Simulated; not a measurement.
# The perfect armchair graphene nanoribbon (N = 11, H edges)

Wanted: the relaxed geometry and the bands of the armchair graphene nanoribbon (N = 11, H edges).

Main program and level: unnamed code; DFT PBE, plane waves, PAW; relaxation of a wire's period, in the first sound run; inputs show where later runs differ.

## Step 1: Set-up

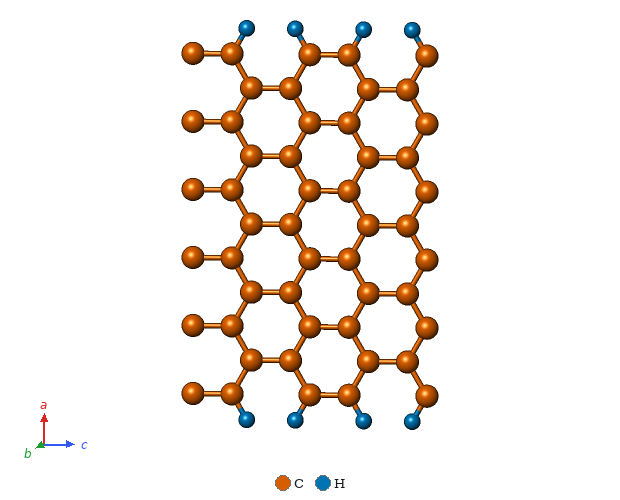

Start, viewed from the side, with the c axis across the page; carbon orange, hydrogen blue. 1×1×2 cells are drawn. Some periodic images of atoms are drawn too.

The cell holds 26 atoms: 22 C and 4 H. Its edges and angles: a = 21.151 Å, b = 7.000 Å, c = 4.260 Å, α = 90.0°, β = 90.0°, γ = 90.0°. Vacuum lies along a and b. The structure's axis is c.

## Step 2: The relaxed wire

Band widths follow the bond lengths, so the wire is relaxed first. The atoms and the third cell vector are free; the box across stays fixed as vacuum. A Fermi-Dirac smearing is set since the result may be a metal. The pressure printed is a third of the stress's trace over the whole box, vacuum included; only the stress along the axis is relaxed.

The input, input.yaml:

```yaml
crystal:
  lattice:
    - [21.151, 0.0, 0.0]
    - [0.0, 7.0, 0.0]
    - [0.0, 0.0, 4.26]
  atoms:
    - { symbol: C, position: [0.209287844, 0.5, 0.0] }
    - { symbol: C, position: [0.325571336, 0.5, 0.0] }
    - { symbol: C, position: [0.441854828, 0.5, 0.0] }
    - { symbol: C, position: [0.558138321, 0.5, 0.0] }
    - { symbol: C, position: [0.674421813, 0.5, 0.0] }
    - { symbol: C, position: [0.790705305, 0.5, 0.0] }
    - { symbol: C, position: [0.209287844, 0.5, 0.333333333] }
    - { symbol: C, position: [0.325571336, 0.5, 0.333333333] }
    - { symbol: C, position: [0.441854828, 0.5, 0.333333333] }
    - { symbol: C, position: [0.558138321, 0.5, 0.333333333] }
    - { symbol: C, position: [0.674421813, 0.5, 0.333333333] }
    - { symbol: C, position: [0.790705305, 0.5, 0.333333333] }
    - { symbol: H, position: [0.16547681, 0.5, 0.458920188] }
    - { symbol: H, position: [0.83451634, 0.5, 0.458920188] }
    - { symbol: C, position: [0.26742959, 0.5, 0.5] }
    - { symbol: C, position: [0.383713082, 0.5, 0.5] }
    - { symbol: C, position: [0.499996575, 0.5, 0.5] }
    - { symbol: C, position: [0.616280067, 0.5, 0.5] }
    - { symbol: C, position: [0.732563559, 0.5, 0.5] }
    - { symbol: C, position: [0.26742959, 0.5, 0.833333333] }
    - { symbol: C, position: [0.383713082, 0.5, 0.833333333] }
    - { symbol: C, position: [0.499996575, 0.5, 0.833333333] }
    - { symbol: C, position: [0.616280067, 0.5, 0.833333333] }
    - { symbol: C, position: [0.732563559, 0.5, 0.833333333] }
    - { symbol: H, position: [0.16547681, 0.5, 0.874413146] }
    - { symbol: H, position: [0.83451634, 0.5, 0.874413146] }
kpoints:
  mp_grid: { grid: [1, 1, 19] }
scf:
  occupations: { method: fermi_dirac, width: 0.05 }
hamiltonian:
  xc: pbe
relax:
  cell: { fix: [a, b, alpha, beta, gamma] }
  max_steps: 45
  f_tol: 0.03
```

Command:

```bash
dft run input.yaml --threads 4 --pin off --max-ram 16384MiB --backend cpu --events-out ev --progress --plain --runs-dir out
```

Numbers of over 12 decimals in the logs are rounded to 6 here.

Output:

```text
Engine: dft, x86_64-unknown-linux-gnu
Pseudopotentials: kind: paw
Pseudopotential: C, paw, valence charge 4, recommended cutoff 420 eV (normal), C.paw
Pseudopotential: H, paw, valence charge 1, recommended cutoff 420 eV (normal), H.paw
Functional definition: PBE
  parameter kappa = 0.804
  parameter beta = 0.066725
  exchange = pbe_x(kappa = kappa, mu = beta*pi^2/3)
  correlation = pbe_c(beta = beta)
Crystal: 26 atoms, lattice volume = 630.723 Å³
Basis set: ecut = 420 eV, 12319 PW (Γ), exchange–correlation on 288×96×60 points (8 copies of the dense FFT grid, shifted against one another)
Bands: 72, of which v1, the nominal top of the filled ones, is band 46 counted from 1 (45 counted from 0)
Symmetry: 8 space group operations
Space group: Pmmm (ITA 47), of the structure as read, at distance tolerance 8.6e-5 Å
k-points: 10 of 19
Non-local potential: C, projectors of the file, l = 0: 2, l = 1: 2, l = 2: 1
Non-local potential: H, projectors of the file, l = 0: 2, l = 1: 1
PAW form: soft (Blöchl's): semilocal exchange-correlation on the pseudo side does not see the compensation charge
PAW one-centre angular grid: C, 110 points (default); XC on 64 Gauss nodes
PAW one-centre angular grid: H, 110 points (default); XC on 64 Gauss nodes
Initial density: superposition of atomic densities (neutral atoms: chi_scale 0, normalization atom), corrected by the library's trained network
Initial wavefunctions: pseudopotential atomic-orbital guess
Functional: x = pbe(κ = 0.804, μ = 0.219515), c = pbe(β = 0.066725)
SCF iter   1: F=—  HF=-5583.717172 eV  |F-HF|=—  |Δ(HF+E_count)|=         —  Δρ=2.54e-3  dr2=1.37e-1  ethr=1.77e-3  ⟨swp⟩=9.8  Hψ=4238  notcnv=0  defer=136
preconditioner: auto → LDOS  [insulator: Δε(μ)=0.172 eV  Ē_g=14.355 eV  σ=0.050 eV  W_gap=0.70  n_scr=90 (ndim 8)  ℏωp=14.2 eV  f_vac=0.599  D(μ)=0.55/eV (n_scr^D=2)  ε∞_Penn≈2.0  β→1.0]
SCF iter   2: F=—  HF=-5583.742274 eV  |F-HF|=—  |Δ(HF+E_count)|=   2.51e-2  Δρ=2.91e-3  dr2=2.39e-1  ethr=1.49e-4  ⟨swp⟩=3.4  Hψ=1482  notcnv=0  defer=183
SCF iter   3: F=—  HF=-5583.694464 eV  |F-HF|=—  |Δ(HF+E_count)|=   4.78e-2  Δρ=1.19e-3  dr2=2.16e-2  ethr=1.49e-4  ⟨swp⟩=2.9  Hψ=958  notcnv=0  defer=183
SCF iter   4: F=—  HF=-5583.689057 eV  |F-HF|=—  |Δ(HF+E_count)|=   5.41e-3  Δρ=3.16e-4  dr2=1.24e-3  ethr=2.35e-5  ⟨swp⟩=2.0  Hψ=1106  notcnv=0  defer=190
SCF iter   5: F=—  HF=-5583.688836 eV  |F-HF|=—  |Δ(HF+E_count)|=   2.21e-4  Δρ=7.22e-5  dr2=4.38e-5  ethr=1.35e-6  ⟨swp⟩=2.0  Hψ=975  notcnv=0  defer=190
SCF iter   6: F=—  HF=-5583.689160 eV  |F-HF|=—  |Δ(HF+E_count)|=   3.24e-4  Δρ=2.78e-5  dr2=7.31e-6  ethr=4.76e-8  ⟨swp⟩=2.0  Hψ=1042  notcnv=0  defer=190
SCF iter   7: F=—  HF=-5583.689167 eV  |F-HF|=—  |Δ(HF+E_count)|=   6.70e-6  Δρ=8.54e-6  dr2=2.42e-7  ethr=7.95e-9  ⟨swp⟩=2.0  Hψ=908  notcnv=0  defer=186
SCF iter   8: F=-5583.689168 eV  HF=-5583.689168 eV  |F-HF|=1.59e-8  |Δ(HF+E_count)|=   9.45e-7  Δρ=2.73e-6  dr2=2.80e-8  ethr=1.09e-10  ⟨swp⟩=4.6  Hψ=2152  notcnv=0
SCF 1 converged in 8 iterations: F = -5583.689168 eV  dr2 = 2.80e-8
  greatest PAW one-centre occupation: 0.674 electrons in one spin orbital (limit 2), on the C atom at site 10 (counted from 0), in its partial waves of l = 0
relax step   1: F+E_penalty+E_count = -5583.68916775 eV  Δ(F+E_penalty+E_count) = +0.000e0 eV  max|allowed force component| = 2.412e0 eV/Å  Δτ_max = 0.0000 Å  P = +0.637 GPa  Ω = 630.723 Å³  fix = [a, b, alpha, beta, gamma]  reactions: a +0.760, b +0.110 GPa  (8 SCF iters, dr2 threshold 1.00e-7 eV, accepted)
Crystal: 26 atoms, lattice volume = 634.333 Å³
Basis set: ecut = 420 eV, 12411 PW (Γ), exchange–correlation on 288×96×60 points (8 copies of the dense FFT grid, shifted against one another)
Initial density: handed on by an earlier stage of this run
Initial wavefunctions: those handed on with the density
iter 1 solved again at ethr=8.65e-5 eV; its pass at ethr=3.10e-3 eV (dr2=7.96e-2 eV) is discarded
SCF iter   1: F=—  HF=-5583.906103 eV  |F-HF|=—  |Δ(HF+E_count)|=         —  Δρ=4.06e-3  dr2=8.19e-2  ethr=8.65e-5  ⟨swp⟩=5.3  Hψ=3154  notcnv=0
preconditioner: auto → LDOS  [insulator: Δε(μ)=0.170 eV  Ē_g=14.029 eV  σ=0.050 eV  W_gap=0.69  n_scr=90 (ndim 8)  ℏωp=14.1 eV  f_vac=0.603  D(μ)=0.55/eV (n_scr^D=2)  ε∞_Penn≈2.0  β→1.0]
SCF iter   2: F=—  HF=-5583.911837 eV  |F-HF|=—  |Δ(HF+E_count)|=   5.73e-3  Δρ=2.75e-3  dr2=9.03e-2  ethr=8.65e-5  ⟨swp⟩=3.6  Hψ=1787  notcnv=0  defer=3
SCF iter   3: F=—  HF=-5583.886165 eV  |F-HF|=—  |Δ(HF+E_count)|=   2.57e-2  Δρ=5.43e-4  dr2=3.32e-3  ethr=8.65e-5  ⟨swp⟩=2.1  Hψ=1241  notcnv=0  defer=22
SCF iter   4: F=—  HF=-5583.885743 eV  |F-HF|=—  |Δ(HF+E_count)|=   4.22e-4  Δρ=2.48e-4  dr2=6.79e-4  ethr=3.61e-6  ⟨swp⟩=2.0  Hψ=1192  notcnv=0  defer=25
SCF iter   5: F=—  HF=-5583.885894 eV  |F-HF|=—  |Δ(HF+E_count)|=   1.50e-4  Δρ=5.83e-5  dr2=1.31e-5  ethr=7.38e-7  ⟨swp⟩=2.0  Hψ=1013  notcnv=0  defer=64
SCF iter   6: F=-5583.885895 eV  HF=-5583.885896 eV  |F-HF|=1.19e-6  |Δ(HF+E_count)|=   2.50e-6  Δρ=1.77e-5  dr2=2.16e-6  ethr=2.83e-9  ⟨swp⟩=5.0  Hψ=2452  notcnv=0
SCF 2 converged in 6 iterations: F = -5583.885895 eV  dr2 = 2.16e-6
  greatest PAW one-centre occupation: 0.676 electrons in one spin orbital (limit 2), on the C atom at site 6 (counted from 0), in its partial waves of l = 0
relax step   2: F+E_penalty+E_count = -5583.88589486 eV  Δ(F+E_penalty+E_count) = -1.967e-1 eV  max|allowed force component| = 7.385e-1 eV/Å  Δτ_max = 0.0448 Å  P = +0.196 GPa  Ω = 634.333 Å³  energy of the carried Pulay correction = -4.060e-3 eV  fix = [a, b, alpha, beta, gamma]  reactions: a +0.394, b +0.103 GPa  (6 SCF iters, dr2 threshold 2.60e-6 eV, accepted)
Crystal: 26 atoms, lattice volume = 634.965 Å³
Basis set: ecut = 420 eV, 12419 PW (Γ), exchange–correlation on 288×96×60 points (8 copies of the dense FFT grid, shifted against one another)
iter 1 solved again at ethr=1.34e-5 eV; its pass at ethr=3.10e-3 eV (dr2=1.23e-2 eV) is discarded
SCF iter   1: F=—  HF=-5583.905375 eV  |F-HF|=—  |Δ(HF+E_count)|=         —  Δρ=1.69e-3  dr2=1.26e-2  ethr=1.34e-5  ⟨swp⟩=3.3  Hψ=2734  notcnv=0  defer=1
preconditioner: auto → LDOS  [insulator: Δε(μ)=0.189 eV  Ē_g=14.029 eV  σ=0.050 eV  W_gap=0.74  n_scr=90 (ndim 8)  ℏωp=14.1 eV  f_vac=0.602  D(μ)=0.48/eV (n_scr^D=2)  ε∞_Penn≈2.0  β→1.0]
SCF iter   2: F=—  HF=-5583.905901 eV  |F-HF|=—  |Δ(HF+E_count)|=   5.26e-4  Δρ=1.00e-3  dr2=1.48e-2  ethr=1.34e-5  ⟨swp⟩=2.7  Hψ=1575  notcnv=0  defer=11
SCF iter   3: F=—  HF=-5583.902399 eV  |F-HF|=—  |Δ(HF+E_count)|=   3.50e-3  Δρ=3.27e-4  dr2=1.50e-3  ethr=1.34e-5  ⟨swp⟩=2.1  Hψ=1310  notcnv=0  defer=11
SCF iter   4: F=—  HF=-5583.902405 eV  |F-HF|=—  |Δ(HF+E_count)|=   6.07e-6  Δρ=9.32e-5  dr2=7.30e-5  ethr=1.63e-6  ⟨swp⟩=2.0  Hψ=1044  notcnv=0  defer=11
SCF iter   5: F=—  HF=-5583.902390 eV  |F-HF|=—  |Δ(HF+E_count)|=   1.48e-5  Δρ=2.55e-5  dr2=2.80e-6  ethr=7.94e-8  ⟨swp⟩=2.0  Hψ=1040  notcnv=0  defer=11
SCF iter   6: F=-5583.902390 eV  HF=-5583.902390 eV  |F-HF|=3.70e-7  |Δ(HF+E_count)|=   1.58e-7  Δρ=9.04e-6  dr2=5.91e-7  ethr=2.83e-9  ⟨swp⟩=4.9  Hψ=2084  notcnv=0
SCF 3 converged in 6 iterations: F = -5583.902390 eV  dr2 = 5.91e-7
  greatest PAW one-centre occupation: 0.678 electrons in one spin orbital (limit 2), on the C atom at site 11 (counted from 0), in its partial waves of l = 0
relax step   3: F+E_penalty+E_count = -5583.90238959 eV  Δ(F+E_penalty+E_count) = -1.649e-2 eV  max|allowed force component| = 5.153e-2 eV/Å  Δτ_max = 0.0161 Å  P = +0.064 GPa  Ω = 634.965 Å³  energy of the carried Pulay correction = -4.768e-3 eV  fix = [a, b, alpha, beta, gamma]  reactions: a +0.001, b +0.101 GPa  (6 SCF iters, dr2 threshold 2.60e-6 eV, accepted)
[...]
relax step   4: F+E_penalty+E_count = -5583.90247226 eV  Δ(F+E_penalty+E_count) = -8.266e-5 eV  max|allowed force component| = 1.170e-2 eV/Å  Δτ_max = 0.0020 Å  P = +0.030 GPa  Ω = 635.069 Å³  energy of the carried Pulay correction = -4.885e-3 eV  fix = [a, b, alpha, beta, gamma]  reactions: a -0.005, b +0.101 GPa  (5 SCF iters, dr2 threshold 1.66e-7 eV, accepted)
Initial wavefunctions: pseudopotential atomic-orbital guess (no wavefunctions were taken with the density)
iter 1 solved again at ethr=4.27e-7 eV; its pass at ethr=3.10e-3 eV (dr2=3.93e-4 eV) is discarded
SCF iter   1: F=—  HF=-5583.906133 eV  |F-HF|=—  |Δ(HF+E_count)|=         —  Δρ=3.89e-5  dr2=7.98e-7  ethr=4.27e-7  ⟨swp⟩=16.5  Hψ=8707  notcnv=0  defer=8
preconditioner: auto → LDOS  [insulator: Δε(μ)=0.182 eV  Ē_g=14.040 eV  σ=0.050 eV  W_gap=0.72  n_scr=90 (ndim 8)  ℏωp=14.1 eV  f_vac=0.602  D(μ)=0.51/eV (n_scr^D=2)  ε∞_Penn≈2.0  β→1.0]
SCF iter   2: F=—  HF=-5583.907054 eV  |F-HF|=—  |Δ(HF+E_count)|=   9.22e-4  Δρ=6.72e-6  dr2=5.93e-7  ethr=8.67e-10  ⟨swp⟩=3.1  Hψ=1573  notcnv=0  defer=31
SCF iter   3: F=—  HF=-5583.907051 eV  |F-HF|=—  |Δ(HF+E_count)|=   3.70e-6  Δρ=5.57e-6  dr2=4.61e-7  ethr=6.45e-10  ⟨swp⟩=2.5  Hψ=1008  notcnv=0  defer=31
SCF iter   4: F=—  HF=-5583.907054 eV  |F-HF|=—  |Δ(HF+E_count)|=   3.12e-6  Δρ=2.15e-6  dr2=6.00e-8  ethr=5.02e-10  ⟨swp⟩=2.0  Hψ=753  notcnv=0  defer=31
SCF iter   5: F=—  HF=-5583.907054 eV  |F-HF|=—  |Δ(HF+E_count)|=   4.25e-7  Δρ=5.42e-7  dr2=3.31e-9  ethr=6.52e-11  ⟨swp⟩=2.0  Hψ=850  notcnv=0  defer=31
SCF iter   6: F=-5583.907054 eV  HF=-5583.907054 eV  |F-HF|=5.99e-9  |Δ(HF+E_count)|=   1.51e-8  Δρ=1.39e-7  dr2=1.68e-10  ethr=1.00e-12  ⟨swp⟩=3.7  Hψ=2650  notcnv=0
SCF 5 converged in 6 iterations: F = -5583.907054 eV  dr2 = 1.68e-10
relax step   5: F+E_penalty+E_count = -5583.90705422 eV  Δ(F+E_penalty+E_count) = -4.582e-3 eV  max|allowed force component| = 1.151e-2 eV/Å  Δτ_max = 0.0000 Å  P = +0.040 GPa  Ω = 635.069 Å³  fix = [a, b, alpha, beta, gamma]  reactions: a -0.008, b +0.124 GPa  stress off target by 5.15e-3 GPa on what of the cell is left free  SCF on the basis re-selected at this cell (its energy is not comparable with the rows above)  (6 SCF iters)
basis re-selected at this cell: Δ(F+E_penalty+E_count) = -4.582e-3 eV, ΔP = +0.010 GPa vs the last step (what re-selecting the basis moved, of the pressure what is left beyond the Pulay correction that the steps carried, after the strain that the cell walked since its last selection, with what the two solves' SCF thresholds leave and, on support functions, any second-order correction that the steps lacked; it is no m [...]
SCF converged after 6 iterations
Free energy (F): -5583.907054 eV
Harris-Foulkes:  -5583.907054 eV  (|F-HF|=5.99e-9)
Internal energy: -5583.902753 eV  (E = F + TS)
E sigma→0 (E₀):  -5583.904904 eV
Entropy (-TS):   -0.004301 eV (-0.165 meV/atom)
Fermi energy:    -0.454834 eV
--- Per-component energies (eV) ---
  E_band       = -865.755540
  E_kinetic    = 2050.273147
  E_local      = -19683.013197  (includes V_loc(G=0)·N_el)
  E_nonlocal   = 607.520360
  E_hartree    = 8831.292342
  E_xc         = -1089.990589
  E_vxc        = -1350.850435  (∫ρ·V_xc dr)
  E_paw        = -2187.668899  (= ΣΔE_a)
  E_vpaw       = -152.265347  (= ΣTr[D̂ρ^β])
  E_aug_tail   = -0.005428  (compensation charges beyond the density's cutoff)
  E_ewald      = 5887.689510
  E_smearing   = -0.004301  (= −TS)
  E_closure    = 0.000000  (closes the sum)
  Σ components = -5583.907054   (vs F -5583.907054, Δ=0.00e0)
--- Forces (eV/Å), atoms counted from 1 ---
  atom   1  C     -0.00436073    -0.00000000     0.01150650
  atom   2  C     -0.00407957    -0.00000000    -0.00497369
  atom   3  C      0.00098593     0.00000000    -0.00272046
  atom   4  C     -0.00098593     0.00000000    -0.00272046
  atom   5  C      0.00407957     0.00000000    -0.00497369
  atom   6  C      0.00436073    -0.00000000     0.01150650
  atom   7  C     -0.00436073     0.00000000    -0.01150650
  atom   8  C     -0.00407957     0.00000000     0.00497369
  atom   9  C      0.00098593    -0.00000000     0.00272046
  atom  10  C     -0.00098593    -0.00000000     0.00272046
  atom  11  C      0.00407957     0.00000000     0.00497369
  atom  12  C      0.00436073     0.00000000    -0.01150650
  atom  13  H      0.00427582     0.00000000     0.00299477
  atom  14  H     -0.00427582     0.00000000     0.00299477
  atom  15  C      0.00276287    -0.00000000    -0.00661253
  atom  16  C      0.00210247    -0.00000000     0.00158632
  atom  17  C     -0.00000000    -0.00000000    -0.00649027
  atom  18  C     -0.00210247    -0.00000000     0.00158632
  atom  19  C     -0.00276287     0.00000000    -0.00661253
  atom  20  C      0.00276287    -0.00000000     0.00661253
  atom  21  C      0.00210247     0.00000000    -0.00158632
  atom  22  C      0.00000000     0.00000000     0.00649027
  atom  23  C     -0.00210247    -0.00000000    -0.00158632
  atom  24  C     -0.00276287     0.00000000     0.00661253
  atom  25  H      0.00427582    -0.00000000    -0.00299477
  atom  26  H     -0.00427582    -0.00000000    -0.00299477
  max |Σ_I F_I| component: 2.17e-18 eV/Å
--- Stress (GPa, compression-positive) ---
       -0.008295      -0.000000      -0.000000
       -0.000000       0.123684      -0.000000
       -0.000000      -0.000000       0.005153
  P = ⅓ Tr σ = 0.0402 GPa (0.402 kbar)
--- Relaxed structure (4 steps of the walk, 4 accepted, 1 SCFs on fresh bases) ---
  F+E_penalty+E_count = -5583.90705422 eV   max|allowed force component| = 1.151e-2 eV/Å   (the final SCF, on the basis selected at the relaxed cell)
  cell:  # Å, volume = 635.0693 Å³
    - [21.151, 0.0, 0.0]
    - [0.0, 7.0, 0.0]
    - [0.0, 0.0, 4.289357]
  atoms:
    - { symbol: C, position: [0.209835, 0.5, 0.00698061] }
    - { symbol: C, position: [0.325013, 0.5, -0.000124653] }
    - { symbol: C, position: [0.441730, 0.5, 0.000103649] }
    - { symbol: C, position: [0.558270, 0.5, 0.000103649] }
    - { symbol: C, position: [0.674987, 0.5, -0.000124653] }
    - { symbol: C, position: [0.790165, 0.5, 0.00698061] }
    - { symbol: C, position: [0.209835, 0.5, 0.326353] }
    - { symbol: C, position: [0.325013, 0.5, 0.333458] }
    - { symbol: C, position: [0.441730, 0.5, 0.333230] }
    - { symbol: C, position: [0.558270, 0.5, 0.333230] }
    - { symbol: C, position: [0.674987, 0.5, 0.333458] }
    - { symbol: C, position: [0.790165, 0.5, 0.326353] }
    - { symbol: H, position: [0.164532, 0.5, 0.446244] }
    - { symbol: H, position: [0.835468, 0.5, 0.446244] }
    - { symbol: C, position: [0.266812, 0.5, 0.499145] }
    - { symbol: C, position: [0.383502, 0.5, 0.500668] }
    - { symbol: C, position: [0.500000, 0.5, 0.500063] }
    - { symbol: C, position: [0.616498, 0.5, 0.500668] }
    - { symbol: C, position: [0.733188, 0.5, 0.499145] }
    - { symbol: C, position: [0.266812, 0.5, 0.834189] }
    - { symbol: C, position: [0.383502, 0.5, 0.832666] }
    - { symbol: C, position: [0.500000, 0.5, 0.833270] }
    - { symbol: C, position: [0.616498, 0.5, 0.832666] }
    - { symbol: C, position: [0.733188, 0.5, 0.834189] }
    - { symbol: H, position: [0.164532, 0.5, 0.887090] }
    - { symbol: H, position: [0.835468, 0.5, 0.887090] }
```

Run time: 37 s. Hardware: 4 threads of Intel Xeon Platinum 8259CL at 2.50GHz (Skylake/Cascade Lake), shared host; peak memory 1.5 GiB; 2.4 min of CPU time.

The steps of the relaxation:

| step | energy less that of the first step (eV) | largest force component (eV/Å) | pressure (GPa) | volume (Å³) |
| --- | --- | --- | --- | --- |
| 1 | 0.0000 | 2.4121 | 0.64 | 630.72 |
| 2 | -0.1967 | 0.7385 | 0.20 | 634.33 |
| 3 | -0.2132 | 0.0515 | 0.06 | 634.96 |
| 4 | -0.2133 | 0.0117 | 0.03 | 635.07 |
| 5* | -0.2179 | 0.0115 | 0.04 | 635.07 |

Relaxation steps marked * repeat the geometry before them on a plane-wave basis chosen anew for their cell, so energy and pressure can jump there.

Forces are held to the 8 operations that the run works with; a distortion that breaks them can't arise in this run.

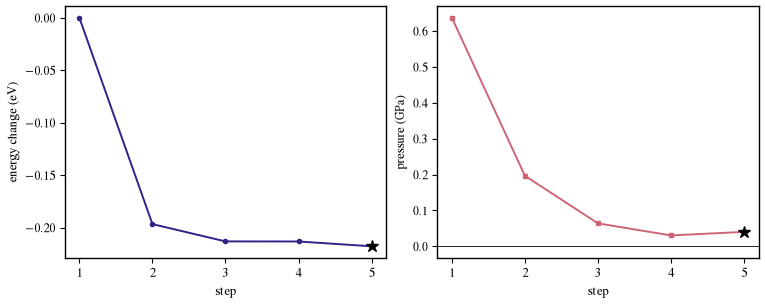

Energy and pressure along the relaxation. Stars mark steps on a basis chosen anew.

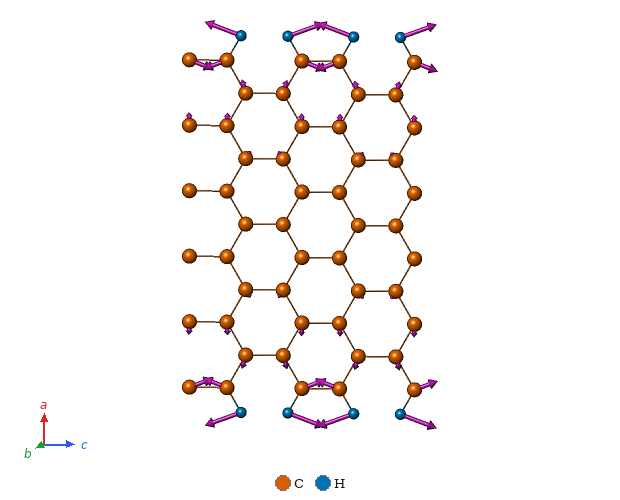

Displacements in the relaxation, exaggerated, measured against the changing cell; the longest in the cell stands for 0.06 Å. 1×1×2 cells are drawn. Some periodic images of atoms are drawn too.

| cell as run | before | after | change |
| --- | --- | --- | --- |
| c (Å) | 4.260 | 4.289 | +0.7 % |

The atoms that moved most (Å, along periodic axes as changes of fractional coordinates times the final cell, across vacuum about the mean position):

| atom | dx | dy | dz | length |
| --- | --- | --- | --- | --- |
| H13 | -0.020 | 0.000 | -0.054 | 0.058 |
| H25 | -0.020 | 0.000 | 0.054 | 0.058 |
| H14 | 0.020 | 0.000 | -0.054 | 0.058 |
| H26 | 0.020 | 0.000 | 0.054 | 0.058 |
| C1 | 0.011 | 0.000 | 0.030 | 0.032 |
| C7 | 0.011 | 0.000 | -0.030 | 0.032 |
| C6 | -0.011 | 0.000 | 0.030 | 0.032 |
| C12 | -0.011 | 0.000 | -0.030 | 0.032 |

This step gave:

```yaml
energy_at_zero_smearing: -5583.9049 eV
cell_length_along_the_wire: 4.289 Å
```

The cell's length comes to 4.289 Å with spin left out.

[end of part 1 of 3]

[Logs are printed without paths, hosts, clocks, repeated set-up lines and the standing remarks that a program may print on its own settings, such as how far it seeks lower states.]

[Hosts, paths, dates, database ids (printed as entryN), source tags and the programs' standing remarks are cut or masked in the printed files.]
